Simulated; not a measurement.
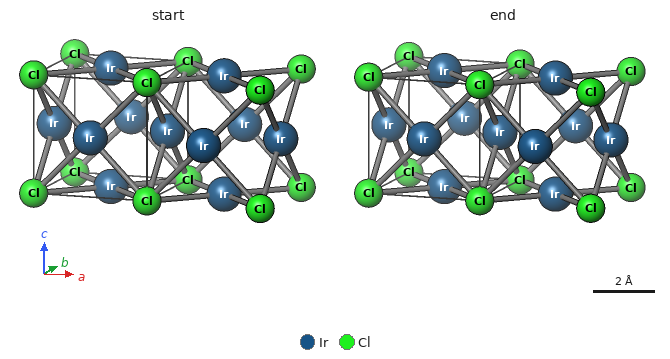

The structure of solid Ir₃Cl (built on the Cu3Au (L1_2)_221 type) (coarse preliminary run) before (left) and after (right) a relaxation, at one scale.

The picture is a ball-and-stick view of the cell of the calculation, repeated 2 × 1 × 1 with one cell outlined, seen slightly off an axis.

Case: Cu3Au (L1_2) type (Pm-3m, No. 221).

Computed with DFT PBE, scalar-relativistic, plane waves, PAW. Set-up: plane-wave cutoff 420 eV; k-point mesh 4 × 4 × 4; occupations gaussian; smearing width 0.1 eV; no spin polarisation; cell and atoms relaxed; force threshold 0.04 eV/Å; at most 70 steps.

> What changed between the two?

The energy falls by 32.7 meV per atom in 2 accepted moves (4 points after the start). All forces vanish by symmetry, so only the cell relaxes. The pressure goes from −10.55 to −0.03 GPa. The line search rejected the trial step at point 1 of the run. The SCF was repeated once at an unchanged geometry on a basis and grid sized afresh for the cell, which shifted the energy by 0.3 meV per atom at most. The atoms keep their places relative to the cell (all moves are under 0.005 Å). Cell: a = b = c 4.013 → 3.935 Å (−2.0 %). Volume −5.8 %. Near-neighbour distances that change, for instance: Cl–Ir 2.838 → 2.782 Å, Ir–Ir 2.838 → 2.782 Å. The space group stays Pm-3m (No. 221). Cost: 8.4 s on 1 thread of Arm Neoverse V1 (shared host), peak memory 0.31 GiB.

Limits of the set-up: the k-point mesh is coarse for a cell with partly filled bands.
